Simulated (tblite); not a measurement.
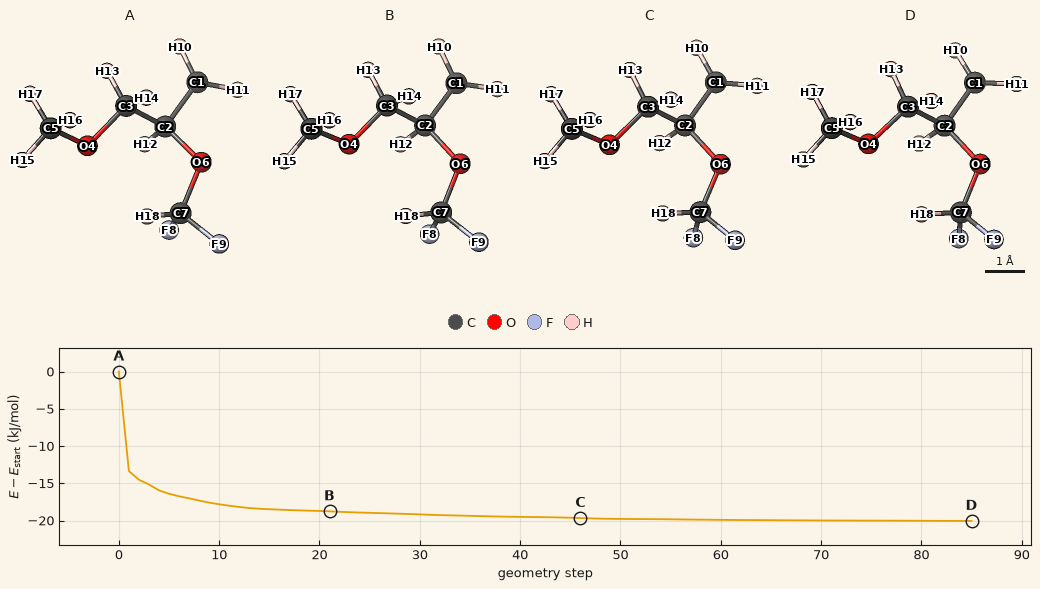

Frames of a relaxation of C5H9F2O2 (multiplicity 2), marked on the history of the run. A ball-and-stick model, seen at a tilt.

Method: GFN2-xTB geometry optimisation, gas phase in tblite. 

**What happens along the run?**

Over 85 geometry steps the energy falls by 20.1 kJ/mol. The largest move after the best rigid fit is that of F8, 0.33 Å. Largest moves by element: F 0.33 Å, H 0.31 Å, O 0.13 Å, C 0.10 Å. Some distances before and after: O6–C7 1.416 → 1.348 Å, C3–O4 1.446 → 1.408 Å, C1–C2 1.502 → 1.469 Å, C1–H11 1.094 → 1.069 Å. Among the angles between lasting bonds that change: C3–C2–H12 110.9° → 106.0°, F8–C7–H18 111.1° → 106.9°, C2–O6–C7 112.1° → 116.0°. Groups turn about C1–C2 by about 20°, O6–C7 by about 20°. From step 0 to 21: H12 moves most (0.12 Å), energy −18.8 kJ/mol. From step 21 to 46: F9 moves most (0.18 Å), energy −0.90 kJ/mol. From step 46 to 85: H10 moves most (0.15 Å), energy −0.39 kJ/mol.

| step | E − E(0), kJ/mol |
| --- | --- |
| 0 | 0.00 |
| 1 | -13.36 |
| 2 | -14.52 |
| 3 | -15.16 |
| 4 | -15.95 |
| 5 | -16.40 |
| 6 | -16.74 |
| 7 | -17.02 |
| 8 | -17.32 |
| 9 | -17.59 |
| 10 | -17.81 |
| 14 | -18.42 |
| 18 | -18.64 |
| 22 | -18.82 |
| 26 | -19.00 |
| 30 | -19.17 |
| 34 | -19.33 |
| 38 | -19.47 |
| 42 | -19.55 |
| 46 | -19.67 |
| 49 | -19.77 |
| 53 | -19.81 |
| 57 | -19.87 |
| 61 | -19.92 |
| 65 | -19.95 |
| 69 | -19.98 |
| 73 | -20.00 |
| 77 | -20.02 |
| 81 | -20.04 |
| 85 | -20.05 |

Run time: the GFN2-xTB geometry optimisation behind this (18 atoms in its input) took 0.47 s (wall time) on one thread of Arm Neoverse V2, with a peak memory of 0.18 GiB. The host was shared with other jobs.
